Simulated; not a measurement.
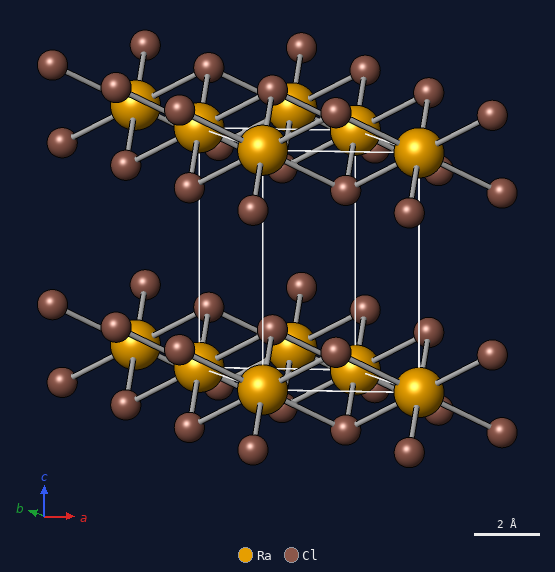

Starting structure of crystalline RaCl2 (built on the CdI2 type) (coarse preliminary run). A ball-and-stick model of the cell of the calculation, repeated 1 × 2 × 1 with one cell outlined, seen slightly off an axis.

Case: volume 51.944 Å^3/atom.

Level of theory: DFT PBE, scalar-relativistic, plane waves, PAW.

The input:
```yaml
crystal:
  lattice:
    - [4.8855963189, 0.0, 0.0]
    - [-2.4427981594, 4.2310505249, 0.0]
    - [0.0, 0.0, 7.5386740387]
  atoms:
    - { symbol: Ra, position: [0.0, 0.0, 0.0] }
    - { symbol: Cl, position: [0.3333333333, 0.6666666667, 0.1916148433] }
    - { symbol: Cl, position: [0.6666666667, 0.3333333333, 0.8083851567] }
basis:
  ecutwfc: 600
  ecutrho_ratio: 5
kpoints:
  mp_grid: { grid: [4, 4, 4] }
hamiltonian:
  xc: pbe
scf:
  occupations: { method: gaussian, width: 0.05 }
output:
  forces: true
  stress: true
  eigenvalues: true
relax:
  f_tol: 0.01
  max_steps: 40
  cell: { stress_tol: 0.1, fix: [volume] }
```

Question: Where does the relaxation end?

Answer: The largest moves relative to the cell, 0.013 Å, are those of Cl2 and Cl3. Cl3 goes along +c. Ra stays in place. The drawn cell changes at constant volume: a = b 4.886 → 4.968 Å (+1.7 %), c 7.539 → 7.290 Å (−3.3 %). Some distances before and after: Ra1–Cl2 3.169 → 3.185 Å. The space group stays P-3m1 (No. 164). The energy falls by 2.7 meV per atom in 2 accepted moves (3 points after the start). The largest force component goes from 0.024 to 0.0077 eV/Å. Pressure: 0.22 GPa at the start and −0.08 GPa at the end. At 1 point the geometry stayed and the basis and grid were re-selected for the new cell (energy shift of less than 0.05 meV per atom at most each time). The run took roughly 40 core-seconds on a shared host.

Final geometry:

```
CELL_PARAMETERS angstrom
4.96835 0.00000 0.00000
-2.48417 4.30271 0.00000
0.00000 0.00000 7.28964
ATOMIC_POSITIONS crystal
Ra 0.00000 0.00000 0.00000
Cl 0.33333 0.66667 0.18977
Cl 0.66667 0.33333 0.81023
```

The end point in the same view:

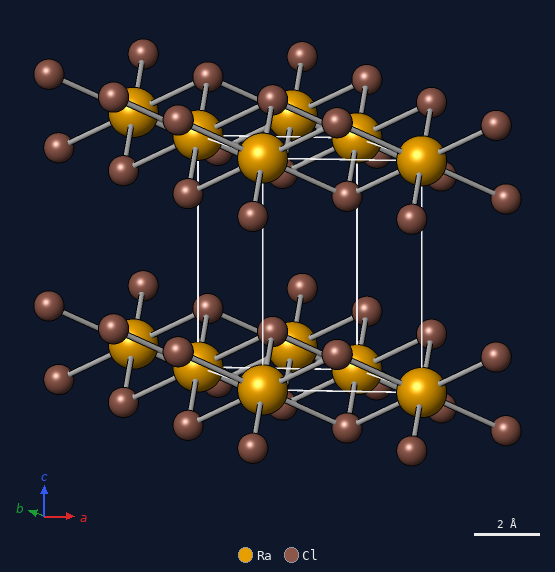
